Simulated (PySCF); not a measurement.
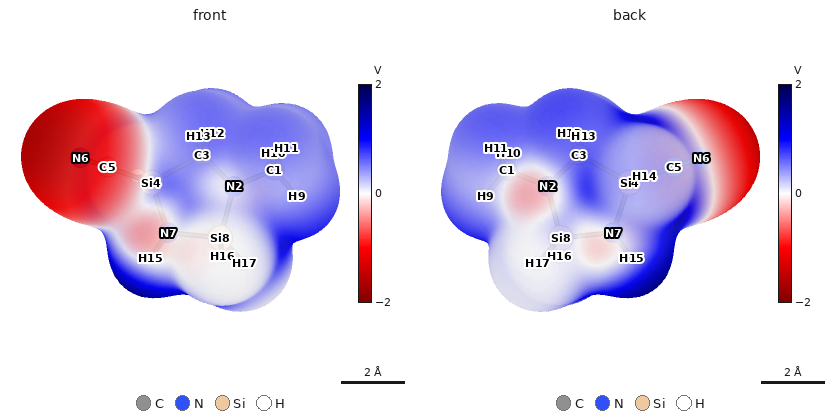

The picture shows: C₃H₉N₃Si₂. The molecular electrostatic potential painted on the density surface at 0.001 e/bohr³, seen from the front and from behind; red is negative and blue positive.

Geometry: GFN2-xTB.

Computed with PBE0/def2-SVPD, SCF density, gas phase (PySCF).

```
atom    x (Å)    y (Å)    z (Å)
   C   2.3531   0.1052   0.2597
   N   0.9731  -0.0487  -0.1080
   C   0.1231   1.0626   0.2598
  Si  -1.6446   0.6713  -0.3275
   C  -2.8555   0.8169   1.0938
   N  -3.6132   0.9086   1.9481
   N  -1.3653  -0.9696  -0.7351
  Si   0.2785  -1.5320  -0.5953
   H   2.9158  -0.7611  -0.0796
   H   2.4753   0.1964   1.3465
   H   2.7760   1.0037  -0.2030
   H   0.5076   1.9773  -0.2068
   H   0.1658   1.2308   1.3452
   H  -2.1495   1.5066  -1.4219
   H  -2.0841  -1.5835  -1.0702
   H   0.3314  -2.6262   0.3838
   H   0.8055  -1.9463  -1.8994
```

### Describe the electrostatic potential map.

The most negative region (about −1.6 V, or −37 kcal/mol for a unit charge) lies over N6, the most positive (about +1.6 V, or +37 kcal/mol for a unit charge) over H15. N6 is a likely acceptor of a hydrogen bond.

### What dipole moment does the calculation give?

Its dipole moment is 3.88 D.

The TDDFT PBE0/def2-SVPD run behind this (17 atoms in its input) took 1.7 min on one thread of Arm Neoverse N1, with a peak memory of 0.98 GiB. The host was shared with other jobs, which can slow a run.
